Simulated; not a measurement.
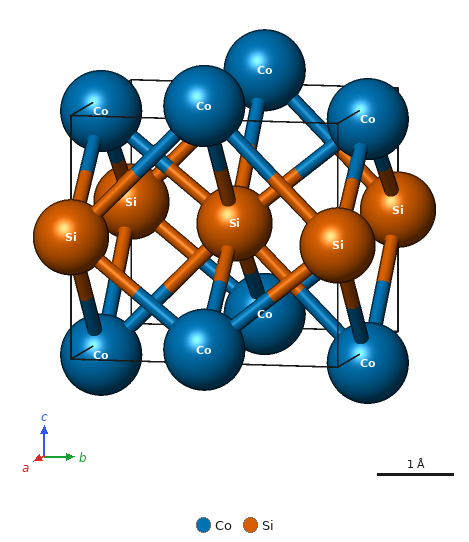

Figure 1. The structure as given in the input (ball-and-stick view of the cell of the calculation, seen slightly off an axis). An atom can appear more than once, as a periodic image.

**Single-point calculation of CoSi**

System: CoSi (P4/nmm, 4 atoms in the cell).
Method: DFT, PBE, plane waves, PAW, no spin polarisation.

The structure was made by a generator, so it may or may not be a known phase. Some settings of this run were made unusual or wrong on purpose.

**Input file**
```yaml
crystal:
  lattice:
    - [3.6447074343, 0.0, 0.0]
    - [0.0, 3.6447074343, 0.0]
    - [0.0, 0.0, 3.2788286403]
  atoms:
    - { symbol: Co, position: [0.5, 0.0, 0.9447248414] }
    - { symbol: Co, position: [0.0, 0.5, 0.0552751586] }
    - { symbol: Si, position: [0.0, 0.0, 0.5] }
    - { symbol: Si, position: [0.5, 0.5, 0.5] }
basis:
  ecutwfc: 420
kpoints:
  mp_grid: { grid: [12, 12, 14] }
hamiltonian:
  xc: pbe
scf:
  occupations: { method: methfessel_paxton, width: 2.0 }
  max_iter: 50
output:
  forces: true
  eigenvalues: true
  stress: true
```

Run on 1 thread of Arm Neoverse V1, 24 GiB of memory available, shared host.

Run as:
```bash
dft run input.yaml --threads 1 --pin off --max-ram 2560MiB --backend cpu --events-out ev --progress --plain --runs-dir out
```

**What the program printed**
```
band count auto-derived: 32 (N_el = 42.0; filled up to band 21; 26 by the electrons, moments and atoms)
Engine: dft, aarch64-unknown-linux-gnu
Pseudopotentials: kind: paw
Pseudopotential: Co, paw, valence charge 17, recommended cutoff 420 eV (normal), Co.paw
Pseudopotential: Si, paw, valence charge 4, recommended cutoff 420 eV (normal), Si.paw
Functional definition: PBE
  parameter kappa = 0.804
  parameter beta = 0.06672455060314922
  exchange = pbe_x(kappa = kappa, mu = beta*pi^2/3)
  correlation = pbe_c(beta = beta)
Crystal: 4 atoms, lattice volume = 43.556 Å³
Basis set: ecut = 420 eV, 859 PW (Γ), exchange–correlation on 50×50×48 points (8 copies of the dense FFT grid, shifted against one another)
Bands: 32, of which v1, the nominal top of the filled ones, is band 21 counted from 1 (20 counted from 0)
Symmetry: 16 space group operations
Space group: P4/nmm (ITA 129), of the structure as read, at distance tolerance 3.5e-5 Å
k-points: 224 of 2016
Non-local potential: Co, projectors of the file, l = 0: 3, l = 1: 2, l = 2: 3, l = 3: 1
Non-local potential: Si, projectors of the file, l = 0: 2, l = 1: 2, l = 2: 2
PAW form: soft (Blöchl's): semilocal exchange-correlation on the pseudo side does not see the compensation charge
PAW one-centre angular grid: Co, 590 points (default); XC on 64 Gauss nodes
PAW one-centre angular grid: Si, 110 points (default); XC on 64 Gauss nodes
Initial density: superposition of atomic densities (neutral atoms: chi_scale 0, normalization atom), corrected by the library's trained network
Initial wavefunctions: pseudopotential atomic-orbital guess
Functional: x = pbe(κ = 0.804, μ = 0.2195149727645171), c = pbe(β = 0.06672455060314922)
SCF iter   1: F=—  HF=-11525.186658 eV  |F-HF|=—  |Δ(HF+E_count)|=         —  Δρ=1.68e-2  dr2=3.99e-2  ethr=1.77e-3  ⟨swp⟩=5.1  Hψ=29385  notcnv=0
preconditioner: auto → Kerker (q_TF=auto, 2.712 Å⁻¹)  [metal: Δε(μ)=0.002 eV  Ē_g=10.436 eV  σ=2.000 eV  W_gap=0.00  n_scr=18 (ndim 8)  ℏωp=28.7 eV  f_vac=0.000  D(μ)=2.75/eV (n_scr^D=26)]
SCF iter   2: F=—  HF=-11525.178929 eV  |F-HF|=—  |Δ(HF+E_count)|=   7.73e-3  S|Δr|=    0.00e0  Δρ=7.85e-3  dr2=1.12e-2  ethr=9.51e-5  ⟨swp⟩=1.0  Hψ=8960  notcnv=0
SCF iter   3: F=—  HF=-11525.176929 eV  |F-HF|=—  |Δ(HF+E_count)|=   2.00e-3  S|Δr|=    0.00e0  Δρ=1.08e-3  dr2=2.54e-4  ethr=2.66e-5  ⟨swp⟩=1.0  Hψ=7164  notcnv=0
SCF iter   4: F=—  HF=-11525.176925 eV  |F-HF|=—  |Δ(HF+E_count)|=   4.05e-6  S|Δr|=    0.00e0  Δρ=3.21e-4  dr2=3.16e-5  ethr=6.04e-7  ⟨swp⟩=2.7  Hψ=11342  notcnv=0
SCF iter   5: F=—  HF=-11525.176933 eV  |F-HF|=—  |Δ(HF+E_count)|=   7.91e-6  S|Δr|=    0.00e0  Δρ=1.56e-4  dr2=5.97e-6  ethr=7.53e-8  ⟨swp⟩=2.6  Hψ=11211  notcnv=0
SCF iter   6: F=—  HF=-11525.176932 eV  |F-HF|=—  |Δ(HF+E_count)|=   7.71e-7  S|Δr|=    0.00e0  Δρ=2.74e-5  dr2=1.01e-7  ethr=2.38e-10  ⟨swp⟩=4.3  Hψ=28537  notcnv=0
SCF iter   7: F=-11525.176932 eV  HF=-11525.176932 eV  |F-HF|=1.49e-8  |Δ(HF+E_count)|=   6.13e-8  S|Δr|=    0.00e0  Δρ=8.46e-6  dr2=2.79e-8  ethr=2.38e-10  ⟨swp⟩=4.0  Hψ=23062  notcnv=0
SCF 1 converged in 7 iterations: F = -11525.176932 eV  dr2 = 2.79e-8
  greatest PAW one-centre occupation: 1.000 electrons in one spin orbital (limit 2), on the Co atom at site 1 (counted from 0), in its partial waves of l = 1
```

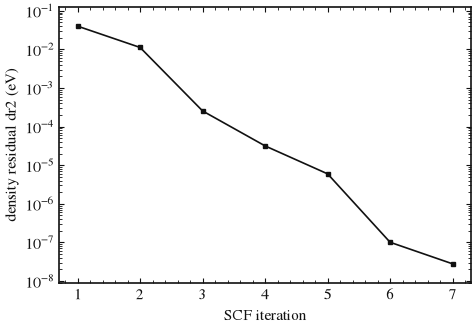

Figure 2. Convergence of the self-consistent field: density residual dr2 against the SCF iteration. The residual falls at every step.

```
SCF converged after 7 iterations
Stability not checked: this state was not tested for a lower state beside it, because cold or Methfessel-Paxton smearing, or corrected tetrahedra, fill the levels in a way that the test cannot read (fill_not_monotonic; see scf.lower_state_search)
Free energy (F): -11525.176932 eV
Harris-Foulkes:  -11525.176932 eV  (|F-HF|=1.49e-8)
Internal energy: -11525.601371 eV  (E = F + TS)
E sigma→0 (E₀):  -11525.283042 eV
Entropy (-TS):   0.424438 eV (106.110 meV/atom)
Fermi energy:    16.970093 eV
Step filling:    the computed levels leave a gap of 0.0066 eV = 0.0 smearing widths at the electron count; against every level under it full and every level over it empty, smearing changes F+E_penalty+E_count by +366.654 meV and its σ→0 estimate by +260.545 meV
--- Per-component energies (eV) ---
  E_band       = -470.659975
  E_kinetic    = 1006.326882
  E_local      = -7097.220497  (includes V_loc(G=0)·N_el)
  E_nonlocal   = 961.278259
  E_hartree    = 3081.376999
  E_xc         = -434.549416
  E_vxc        = -512.439225  (∫ρ·V_xc dr)
  E_paw        = -4060.485244  (= ΣΔE_a)
  E_vpaw       = -991.371533  (= ΣTr[D̂ρ^β])
  E_aug_tail   = 0.000228  (compensation charges beyond the density's cutoff)
  E_ewald      = -4982.328581
  E_smearing   = 0.424438  (= −TS)
  E_closure    = -0.000000  (closes the sum)
  Σ components = -11525.176932   (vs F -11525.176932, Δ=0.00e0)
--- Forces (eV/Å), atoms counted from 1 ---
  atom   1  Co     0.00000000     0.00000000     0.35204843
  atom   2  Co     0.00000000     0.00000000    -0.35204843
  atom   3  Si     0.00000000     0.00000000     0.00000000
  atom   4  Si     0.00000000     0.00000000     0.00000000
  max |Σ_I F_I| component: 0.00e0 eV/Å
--- Stress (GPa, compression-positive) ---
        1.752575       0.000000       0.000000
        0.000000       1.752575       0.000000
        0.000000       0.000000      -1.772617
  P = ⅓ Tr σ = 0.5775 GPa (5.775 kbar)
--- Band table (eV; the first three rows and the last of 224) ---
  k-point 0: bands = ["-78.0791", "-78.0577", "-41.4265", "-41.4265", "-41.4223", "-41.4047", "-41.3264", "-41.3264", "2.9109", "10.4090", "12.7957", "12.7957", "13.1163", "13.2784", "13.6121", "14.3372", "14.3372", "15.6618", "15.6618", "15.8327", "16.1115", "16.9047", "19.1216", "20.3880", "21.8087", "23.0033", "23.1034", "23.1034", "25.0510", "28.8196", "28.8196", "28.9129"]
  k-point 1: bands = ["-78.0791", "-78.0577", "-41.4264", "-41.4264", "-41.4228", "-41.4051", "-41.3264", "-41.3264", "2.9772", "10.4577", "12.6499", "12.6499", "12.7560", "13.5003", "13.6277", "14.5465", "14.5465", "15.6435", "15.6435", "15.7364", "16.0929", "16.9010", "19.0138", "20.2655", "22.2929", "22.9202", "23.2020", "23.2020", "25.0117", "27.2357", "27.2357", "30.2601"]
  k-point 2: bands = ["-78.0789", "-78.0576", "-41.4263", "-41.4263", "-41.4242", "-41.4061", "-41.3263", "-41.3263", "3.1737", "10.6007", "12.0686", "12.3524", "12.3524", "13.6722", "13.7992", "15.0067", "15.0067", "15.5765", "15.6244", "15.6244", "16.0309", "16.8904", "18.7139", "20.0276", "22.7321", "23.4421", "23.4885", "23.4885", "24.9014", "25.7051", "25.7051", "29.7430"]
  k-point 223: bands = ["-78.0679", "-78.0679", "-41.4384", "-41.4384", "-41.4216", "-41.4216", "-41.3167", "-41.3167", "8.4010", "8.4010", "10.7163", "10.7163", "12.5799", "12.5799", "13.2449", "13.2449", "15.3289", "15.3289", "15.5111", "15.5111", "15.8218", "15.8218", "18.0900", "18.0900", "18.9830", "18.9830", "27.7289", "27.7289", "30.3579", "30.3579", "32.0484", "32.0484"]
```

**What the run reported**

```json
{"quantity": "outcome", "value": "converged"}
{"quantity": "space group (tolerance 0.01 Å)", "value": "P4/nmm (129)"}
{"quantity": "electrons treated", "value": "42"}
{"quantity": "free energy", "value": "−11525.1769 eV"}
{"quantity": "Fermi energy", "value": "16.970 eV"}
{"quantity": "gap on the k-point mesh", "value": "none (metallic)"}
{"quantity": "pressure", "value": "0.58 GPa"}
{"quantity": "largest force (length of the vector)", "value": "0.352 eV/Å"}
{"quantity": "wall time", "value": "18 s"}
{"quantity": "peak memory", "value": "0.48 GiB"}
```

**What went wrong**

A setting was made wrong on purpose: a smearing of electronvolts (`scf.occupations`). So wide a smearing fills empty bands and washes out gaps and moments. The run converged all the same; its numbers are those of the faulty input and shouldn't be used.
